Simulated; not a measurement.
## What other settings do to the phonons of (AlAs)3(GaAs)1 [001] superlattice, started as zinc blende

Aim: a phonon run on (AlAs)3(GaAs)1 [001] superlattice, started as zinc blende at the usual settings, then tests of other inputs against it.

Program: an electronic-structure code. Level of theory: DFT PBEsol, scalar-relativistic, plane waves, PAW. Results are calculated unless marked as measured.

The structure was built from a prototype and need not be the compound's stable phase.

## (1) The structure

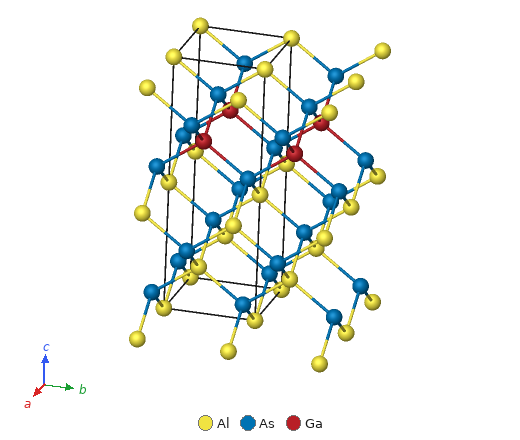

Start, viewed slightly off an axis; aluminium yellow, arsenic blue, gallium red. 2×2×1 cells are drawn. Some periodic images of atoms are drawn too.

## (2) Zone-centre response

The cell comes from relaxations at this level that are not shown. The zone centre is the only wavevector solved here; it holds the modes that light can see, as far as symmetry allows. The response to a homogeneous field gives the Born charges and the dielectric tensor, and its change with displacement the Raman tensors.

Input file input.yaml:

```yaml
crystal:
  lattice:
    - [2.8365130325, 2.8365130325, 0.0]
    - [-2.8365130325, 2.8365130325, 0.0]
    - [0.0, 0.0, 11.3350700568]
  atoms:
    - { symbol: Al, position: [0.0, 0.0, -0.000355899] }
    - { symbol: Al, position: [0.5, 0.5, 0.25] }
    - { symbol: Al, position: [0.0, 0.0, 0.500355899] }
    - { symbol: As, position: [0.5, 1.0, 0.1247884077] }
    - { symbol: As, position: [0.0, 0.5, 0.3752115923] }
    - { symbol: As, position: [0.5, 1.0, 0.6251210973] }
    - { symbol: As, position: [0.0, 0.5, 0.8748789027] }
    - { symbol: Ga, position: [0.5, 0.5, 0.75] }
kpoints:
  mp_grid: { grid: [8, 8, 2] }
hamiltonian:
  xc: pbesol
scf:
  occupations: { method: fixed }
output:
  eigenvalues: true
phonons:
  method: dfpt
  dielectric: true
  rigid_motions: translations
  raman: true
```

Run with:

```console
$ dft run input.yaml --threads 4 --pin off --max-ram 14336MiB --backend cpu --events-out ev --progress --plain --runs-dir out
```

Numbers of over 12 decimals in the logs are rounded to 6 here.

Output:

```text
Engine: dft, aarch64-unknown-linux-gnu
Pseudopotentials: kind: paw
Pseudopotential: Al, paw, valence charge 3, recommended cutoff 420 eV (normal), Al.paw
Pseudopotential: As, paw, valence charge 15, recommended cutoff 420 eV (normal), As.paw
Pseudopotential: Ga, paw, valence charge 13, recommended cutoff 420 eV (normal), Ga.paw
Functional definition: PBEsol
  exchange = pbesol_x
  correlation = pbesol_c
Crystal: 8 atoms, lattice volume = 182.400 Å³
Basis set: ecut = 420 eV, 3549 PW (Γ), exchange–correlation on 54×54×160 points (8 copies of the dense FFT grid, shifted against one another)
Bands: 50, of which v1, the nominal top of the filled ones, is band 41 counted from 1 (40 counted from 0)
Symmetry: 8 space group operations
k-points: 68 of 128 (irreducible under 1 space group operation, time reversal used)
Non-local potential: Al, projectors of the file, l = 0: 2, l = 1: 2, l = 2: 1
Non-local potential: As, projectors of the file, l = 0: 2, l = 1: 2, l = 2: 3, l = 3: 1
Non-local potential: Ga, projectors of the file, l = 0: 2, l = 1: 2, l = 2: 3, l = 3: 1
PAW form: soft (Blöchl's): semilocal exchange-correlation on the pseudo side does not see the compensation charge
PAW frozen core: Al, regenerated for the run's functional, and the local potential with it (the file was generated under x = pbe(κ = 0.804, μ = 0.219515), c = pbe(β = 0.066725))
PAW frozen core: As, regenerated for the run's functional, and the local potential with it (the file was generated under x = pbe(κ = 0.804, μ = 0.219515), c = pbe(β = 0.066725))
PAW frozen core: Ga, regenerated for the run's functional, and the local potential with it (the file was generated under x = pbe(κ = 0.804, μ = 0.219515), c = pbe(β = 0.066725))
PAW one-centre angular grid: Al, 110 points (default); XC on 64 Gauss nodes
PAW one-centre angular grid: As, 590 points (default); XC on 64 Gauss nodes
PAW one-centre angular grid: Ga, 590 points (default); XC on 64 Gauss nodes
Initial density: superposition of atomic densities (neutral atoms: chi_scale 0, normalization atom), corrected by the library's trained network
Initial wavefunctions: pseudopotential atomic-orbital guess
Functional: x = pbesol(κ = 0.804, μ = 0.123457), c = pbesol(β = 0.046)
SCF iter   1: F=—  HF=-24572.177884 eV  |F-HF|=—  |Δ(HF+E_count)|=         —  Δρ=2.84e-3  dr2=2.61e-2  ethr=1.77e-3  ⟨swp⟩=4.9  Hψ=11196  notcnv=0  defer=419
preconditioner: auto → Resta (q_TF=auto, 2.388 Å⁻¹)  ε∞=3.7  [insulator: Δε(μ)=1.296 eV  Ē_g=10.871 eV  n_scr=48 (ndim 8)  ℏωp=17.8 eV  f_vac=0.020  ε∞_Penn≈3.7]
SCF iter   2: F=—  HF=-24572.169813 eV  |F-HF|=—  |Δ(HF+E_count)|=   8.07e-3  Δρ=1.59e-3  dr2=7.67e-3  ethr=3.18e-5  ⟨swp⟩=3.0  Hψ=6869  notcnv=0  defer=474
SCF iter   3: F=—  HF=-24572.168788 eV  |F-HF|=—  |Δ(HF+E_count)|=   1.03e-3  Δρ=4.78e-4  dr2=7.73e-4  ethr=9.36e-6  ⟨swp⟩=2.3  Hψ=4159  notcnv=0  defer=476
SCF iter   4: F=—  HF=-24572.168828 eV  |F-HF|=—  |Δ(HF+E_count)|=   4.01e-5  Δρ=1.69e-4  dr2=7.28e-5  ethr=9.43e-7  ⟨swp⟩=2.4  Hψ=6054  notcnv=0  defer=476
SCF iter   5: F=—  HF=-24572.168836 eV  |F-HF|=—  |Δ(HF+E_count)|=   7.91e-6  Δρ=1.03e-4  dr2=1.54e-5  ethr=8.88e-8  ⟨swp⟩=2.0  Hψ=4616  notcnv=0  defer=233
SCF iter   6: F=—  HF=-24572.168848 eV  |F-HF|=—  |Δ(HF+E_count)|=   1.25e-5  Δρ=2.17e-5  dr2=8.45e-7  ethr=1.88e-8  ⟨swp⟩=2.0  Hψ=4617  notcnv=0  defer=212
SCF iter   7: F=—  HF=-24572.168849 eV  |F-HF|=—  |Δ(HF+E_count)|=   1.09e-6  Δρ=5.41e-6  dr2=5.92e-8  ethr=1.03e-9  ⟨swp⟩=2.0  Hψ=5981  notcnv=0  defer=210
SCF iter   8: F=—  HF=-24572.168849 eV  |F-HF|=—  |Δ(HF+E_count)|=   8.81e-8  Δρ=1.49e-6  dr2=9.07e-9  ethr=7.22e-11  ⟨swp⟩=2.0  Hψ=5301  notcnv=0  defer=210
SCF iter   9: F=—  HF=-24572.168849 eV  |F-HF|=—  |Δ(HF+E_count)|=   5.90e-9  Δρ=4.65e-7  dr2=3.43e-10  ethr=1.11e-11  ⟨swp⟩=2.0  Hψ=4653  notcnv=0  defer=210
SCF iter  10: F=-24572.168849 eV  HF=-24572.168849 eV  |F-HF|=1.46e-11  |Δ(HF+E_count)|=  4.15e-10  Δρ=8.92e-8  dr2=2.45e-11  ethr=1.00e-12  ⟨swp⟩=13.9  Hψ=20298  notcnv=0
SCF 1 converged in 10 iterations: F = -24572.168849 eV  dr2 = 2.45e-11
  greatest PAW one-centre occupation: 0.999 electrons in one spin orbital (limit 2), on the As atom at site 6 (counted from 0), in its partial waves of l = 2
DFPT response loops at Γ: preconditioner auto → Resta (q_TF=auto, 2.388 Å⁻¹)  ε∞=6.7 (no band partly filled); β = 1.00, the filter's whole step (`scf.mixing.beta` (0.50) is not read by the response loops at its default; to damp them type it under 1.00, their step now; it binds the ground state too); Broyden in place of MSR1
── the response to a field inside a basis, on 14×14×6 k-points: an SCF that follows is theirs, and a resumed run solves both again ──
Bands: 42, of which v1, the nominal top of the filled ones, is band 41 counted from 1 (40 counted from 0)
k-points: 84
Initial density: handed on by an earlier stage of this run
Initial wavefunctions: pseudopotential atomic-orbital guess (no wavefunctions were taken with the density)
Eigensolver: Dense (84 Hₖ)
SCF iter   1: F=—  HF=-24571.879439 eV  |F-HF|=—  |Δ(HF+E_count)|=         —  Δρ=4.61e-4  dr2=2.09e-4  ethr=1.00e-1
preconditioner: auto → Resta (q_TF=auto, 2.388 Å⁻¹)  ε∞=4.6  [insulator: Δε(μ)=1.371 eV  Ē_g=9.347 eV  n_scr=48 (ndim 8)  ℏωp=17.8 eV  f_vac=0.012  ε∞_Penn≈4.6]
SCF iter   2: F=—  HF=-24571.879463 eV  |F-HF|=—  |Δ(HF+E_count)|=   2.43e-5  Δρ=2.57e-4  dr2=6.99e-5  ethr=2.54e-7
SCF iter   3: F=—  HF=-24571.879496 eV  |F-HF|=—  |Δ(HF+E_count)|=   3.26e-5  Δρ=8.50e-5  dr2=8.90e-6  ethr=8.53e-8
SCF iter   4: F=—  HF=-24571.879497 eV  |F-HF|=—  |Δ(HF+E_count)|=   9.11e-7  Δρ=2.10e-5  dr2=8.55e-7  ethr=1.09e-8
SCF iter   5: F=—  HF=-24571.879497 eV  |F-HF|=—  |Δ(HF+E_count)|=   5.08e-7  Δρ=7.65e-6  dr2=1.51e-7  ethr=1.04e-9
SCF iter   6: F=—  HF=-24571.879497 eV  |F-HF|=—  |Δ(HF+E_count)|=   7.55e-8  Δρ=2.52e-6  dr2=1.62e-8  ethr=1.84e-10
SCF iter   7: F=—  HF=-24571.879497 eV  |F-HF|=—  |Δ(HF+E_count)|=   8.83e-9  Δρ=5.23e-7  dr2=5.37e-10  ethr=1.97e-11
SCF iter   8: F=-24571.879497 eV  HF=-24571.879497 eV  |F-HF|=4.37e-11  |Δ(HF+E_count)|=  3.64e-11  Δρ=9.78e-8  dr2=2.27e-11  ethr=1.00e-12
SCF 1 converged in 8 iterations: F = -24571.879497 eV  dr2 = 2.27e-11
  greatest PAW one-centre occupation: 0.999 electrons in one spin orbital (limit 2), on the As atom at site 4 (counted from 0), in its partial waves of l = 2
DFPT response loops at Γ: preconditioner auto → Resta (q_TF=auto, 2.388 Å⁻¹)  ε∞=6.6 (no band partly filled); β = 1.00, the filter's whole step (`scf.mixing.beta` (0.50) is not read by the response loops at its default; to damp them type it under 1.00, their step now; it binds the ground state too); Broyden in place of MSR1
DFPT response loops at Γ: mixed as the last ones told, above
WARN: field response: ε∞ stands inside a basis, on 14×14×6 points; the force constants stand on the 8×8×2 k-mesh, whose period is 8.34 times the interband length at k = (0.0000, 0.0000, 0.0000), direct gap 1.348 eV, under 14: take them and everything formed from them as unconverged, and compare with a denser kpoints.mp_grid
SCF converged after 10 iterations
Free energy (F): -24572.168849 eV
Harris-Foulkes:  -24572.168849 eV  (|F-HF|=1.46e-11)
Internal energy: -24572.168849 eV  (E = F + TS)
E sigma→0 (E₀):  -24572.168849 eV
Fermi energy:    6.643932 eV
--- Per-component energies (eV) ---
  E_band       = -1137.509115
  E_kinetic    = 598.880714
  E_local      = -11115.845442  (includes V_loc(G=0)·N_el)
  E_nonlocal   = -2214.998318
  E_hartree    = 5778.855119
  E_xc         = -500.906706
  E_vxc        = -462.078330  (∫ρ·V_xc dr)
  E_paw        = -10487.767987  (= ΣΔE_a)
  E_vpaw       = 498.821965  (= ΣTr[D̂ρ^β])
  E_aug_tail   = -0.000117  (compensation charges beyond the density's cutoff)
  E_ewald      = -6635.172222
  E_core_change = 4.786110  (= ΣΔE_core)
  E_smearing   = -0.000000  (= −TS)
  E_closure    = -0.000000  (closes the sum)
  Σ components = -24572.168849   (vs F -24572.168849, Δ=0.00e0)
--- Band table (eV; the first three rows and the last of 68) ---
  k-point 0: bands = [... 37 lower, 5.2621, 6.6297, 6.6439, 6.6439, 7.9917, 8.0372, 8.7543, 8.9872, ... 5 higher]
  k-point 1: bands = [... 37 lower, 6.0133, 6.0133, 6.1958, 6.1958, 8.1171, 8.3728, 8.9661, 9.1696, ... 5 higher]
  k-point 2: bands = [... 37 lower, 5.3256, 5.5595, 6.3175, 6.6047, 8.3030, 8.8539, 9.3872, 9.4987, ... 5 higher]
  k-point 67: bands = [... 37 lower, 3.9597, 3.9597, 3.9931, 3.9931, 8.9273, 8.9273, 9.2049, 9.2049, ... 5 higher]
--- Phonons (Γ-DFPT): 10 representative perturbations + reference, on 68 of 128 k-points (Σ response iterations 35) ---
  k mesh reduced under 1 symmetry operation, with k and −k counted as one. Each operation leaves every solved perturbation unchanged. A smaller set is not considered because the run solves the response to a homogeneous field
  ASR residual: 6.863e-5 → 0.000e0 eV/Å²; symmetrization residual: 2.044e-5 eV/Å²
  ASR residual per site (eV/Å²): 6.86e-5 6.63e-5 6.86e-5 2.14e-5 2.14e-5 2.04e-5 2.04e-5 3.66e-5
  Γ frequencies (cm⁻¹): 0.00 0.00 0.00 71.26 71.26 80.30 80.30 88.58 88.58 134.82 147.43 211.27 245.82 245.82 259.55 328.92 328.92 336.50 336.50 351.87 351.87 360.53 383.44 385.04
  ε∞ (high-frequency dielectric tensor):
       10.443108    -0.000000    -0.000000
       -0.000000    10.443108     0.000000
       -0.000000     0.000000    10.380764
  ε⁰ (static dielectric tensor: ions relaxed, cell fixed):
       12.463274    -0.000000    -0.000000
       -0.000000    12.463274     0.000000
       -0.000000     0.000000    12.414863
  ε⁰ − ε∞ (ionic part):
        2.020166     0.000000    -0.000000
        0.000000     2.020166     0.000000
       -0.000000     0.000000     2.034099
  softest optical mode at Γ: 71.26 cm⁻¹; the repairs (sum rule, projections) moved no ω² at Γ by more than (2.38 cm⁻¹)²
  Born effective charges Z* (e; rows j = field, columns β = displacement):
    site 0:
         2.07535   -0.05141   -0.00000
        -0.05141    2.07535    0.00000
        -0.00000    0.00000    2.14871
    site 1:
         2.14138    0.00000   -0.00000
         0.00000    2.14138    0.00000
        -0.00000    0.00000    2.30345
    site 2:
         2.07535    0.05141   -0.00000
         0.05141    2.07535    0.00000
        -0.00000    0.00000    2.14871
    site 3:
        -2.18161    0.03038    0.00000
         0.03038   -2.18161    0.00000
         0.00000    0.00000   -2.28978
    site 4:
        -2.18161   -0.03038    0.00000
        -0.03038   -2.18161    0.00000
         0.00000   -0.00000   -2.28978
    site 5:
        -2.08974    0.00969    0.00000
         0.00969   -2.08974   -0.00000
         0.00000   -0.00000   -2.01799
    site 6:
        -2.08974   -0.00969    0.00000
        -0.00969   -2.08974   -0.00000
         0.00000   -0.00000   -2.01799
    site 7:
         2.25061    0.00000   -0.00000
         0.00000    2.25061   -0.00000
        -0.00000   -0.00000    2.01465
  Z* charge neutrality: 4.245e-2 e pre-enforcement
  solved inside a basis spanned on kpoints, on 14×14×6 k-points transformed towards the longest dipole: ε∞ is read to err by 6.3e-2, Z* by 2.8e-2 e (field_mesh: kpoints solves on kpoints); Z* is corrected for what the basis lacks
  Raman tensors (in the event stream and the table raman_tensors.tsv): an entry may err by 1.5e0 Å², one of the second-order susceptibility by 1.0e1 pm/V (basis, points and sum rule); their sum over the sites missed zero by 1.040e-3 Å² ahead of its enforcement
  optical modes at Γ without the LO–TO term, one row a degenerate level:
      ω (cm⁻¹)  modes    IR ((D/Å)²/amu)  static Raman (Å⁴/amu)  depolarisation
         71.26      2             0.0442                 0.8771           0.750
         80.30      2             0.0068                 8.4689           0.750
         88.58      2             0.0064                 3.0267           0.750
        134.82      1             0.0553                 1.4007           0.750
        147.43      1             0.0000                23.3209           0.000
        211.27      1             0.0000                29.5883           0.001
        245.82      2             4.0032               260.9859           0.750
        259.55      1             2.9708               155.4648           0.750
        328.92      2             0.0007                 0.7206           0.750
        336.50      2             1.6487               173.0311           0.750
        351.87      2            31.4667               751.2454           0.750
        360.53      1            16.4614               316.4729           0.750
        383.44      1             0.0249                 3.1100           0.750
        385.04      1             0.0000                13.2988           0.242
  optical modes at Γ + LO–TO along q̂ = [1.0000, 0.0000, 0.0000]:
      ω (cm⁻¹)  modes    IR ((D/Å)²/amu)  static Raman (Å⁴/amu)  depolarisation
         71.26      1             0.0221                 0.4385           0.750
         71.41      1             0.0153                 0.1939           0.750
         80.30      1             0.0034                 4.2345           0.750
         80.32      1             0.0024                 4.6103           0.750
         88.58      1             0.0032                 1.5134           0.750
         88.60      1             0.0022                 1.3019           0.750
        134.82      1             0.0553                 1.4007           0.750
        147.43      1             0.0000                23.3209           0.000
        211.27      1             0.0000                29.5883           0.001
        245.82      1             2.0016               130.4929           0.750
        249.29      1             1.1708               167.0380           0.750
        259.55      1             2.9708               155.4648           0.750
        328.92      1             0.0004                 0.3603           0.750
        328.92      1             0.0001                 0.3205           0.750
        336.50      1             0.8244                86.5155           0.750
        337.02      1             0.1124                56.2993           0.750
        351.87      1            15.7334               375.6227           0.750
        360.53      1            16.4614               316.4729           0.750
        377.54      1            17.2851              1146.6509           0.750
        383.44      1             0.0249                 3.1100           0.750
        385.04      1             0.0000                13.2988           0.242
  optical modes at Γ + LO–TO along q̂ = [0.0000, 1.0000, 0.0000]:
      ω (cm⁻¹)  modes    IR ((D/Å)²/amu)  static Raman (Å⁴/amu)  depolarisation
         71.26      1             0.0221                 0.4385           0.750
         71.41      1             0.0153                 0.1939           0.750
         80.30      1             0.0034                 4.2345           0.750
         80.32      1             0.0024                 4.6103           0.750
         88.58      1             0.0032                 1.5134           0.750
         88.60      1             0.0022                 1.3019           0.750
        134.82      1             0.0553                 1.4007           0.750
        147.43      1             0.0000                23.3209           0.000
        211.27      1             0.0000                29.5883           0.001
        245.82      1             2.0016               130.4929           0.750
        249.29      1             1.1708               167.0380           0.750
        259.55      1             2.9708               155.4648           0.750
        328.92      1             0.0004                 0.3603           0.750
        328.92      1             0.0001                 0.3205           0.750
        336.50      1             0.8244                86.5155           0.750
        337.02      1             0.1124                56.2993           0.750
        351.87      1            15.7334               375.6227           0.750
        360.53      1            16.4614               316.4729           0.750
        377.54      1            17.2851              1146.6509           0.750
        383.44      1             0.0249                 3.1100           0.750
        385.04      1             0.0000                13.2988           0.242
  optical modes at Γ + LO–TO along q̂ = [0.0000, 0.0000, 1.0000]:
      ω (cm⁻¹)  modes    IR ((D/Å)²/amu)  static Raman (Å⁴/amu)  depolarisation
         71.26      2             0.0442                 0.8771           0.750
         80.30      2             0.0068                 8.4689           0.750
         88.58      2             0.0064                 3.0267           0.750
        135.00      1             0.0363                 2.3327           0.750
        147.43      1             0.0000                23.3209           0.000
        211.27      1             0.0000                29.5883           0.001
        245.82      2             4.0032               260.9859           0.750
        264.43      1             1.7193               213.3606           0.750
        328.92      2             0.0007                 0.7206           0.750
        336.50      2             1.6487               173.0311           0.750
        351.87      2            31.4667               751.2454           0.750
        383.18      1             1.1128               105.9238           0.750
        385.04      1             0.0000                13.2988           0.242
        386.72      1            16.6440               899.1842           0.750
```

The job ended after 45 min (4 threads of Arm Neoverse N1, shared host; peak memory 4.2 GiB).

The column dr2 measures how far the density is from self-consistency, as an energy; F and HF (Harris–Foulkes) agree once it is small.

Numbers from this step:

```
gap on the k-mesh                                       : 1.335 eV
volume per atom                                         : 22.80 Å³
sum-rule residual before enforcement                    : 6.86e-5 eV/Å²
miss of the charge sum rule                             : 0.04245 e
estimated error of the dielectric tensor                : 0.06307
estimated error of the Born charges                     : 0.02764 e
point group                                             : -42m
highest optical mode at the zone centre (no LO-TO term) : 385.0 cm⁻¹
lowest optical zone-centre mode                         : 71.26 cm⁻¹
mean high-frequency dielectric constant                 : 10.42
largest Born charge (third of the trace)                : -2.218 e
mean static dielectric constant                         : 12.45
top of the zone-centre spectrum with the field          : 386.7 cm⁻¹
```

(Continued in part 2 of 2.)

[Logs are printed without paths, hosts, clocks, repeated set-up lines and the standing remarks that a program may print on its own settings, such as how far it seeks lower states.]

[Hosts, paths, dates, database ids (printed as entryN), source tags and the programs' standing remarks are cut or masked in the printed files.]
